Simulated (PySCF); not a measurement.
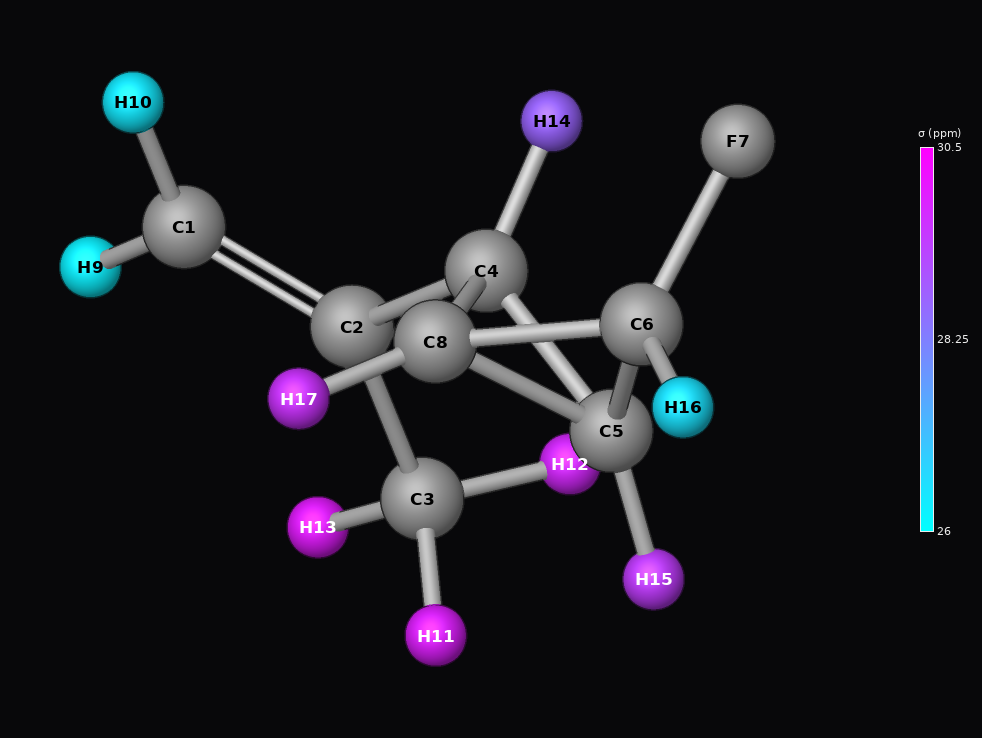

Atoms are coloured by their isotropic NMR shieldings (H only, the others grey). Geometry: an image of a reaction path computed with GFN2-xTB, not a minimum. Properties computed with GIAO PBE0/pcSseg-1 NMR shielding, non-relativistic, gas phase (PySCF 2.14.0).

Give the isotropic NMR shieldings of the H atoms atom by atom.

```tsv
atom	σ (ppm)
H9	26.26
H10	26.38
H11	29.93
H12	29.76
H13	30.01
H14	28.71
H15	29.42
H16	26.51
H17	29.59
```

Timing: the PBE0/pcSseg-1 NMR shielding run behind this (17 atoms in its input) took 27 s of wall time on one thread of Intel Xeon Platinum 8488C, with a peak memory of 0.86 GiB. The host was shared with other jobs, which can slow a run.
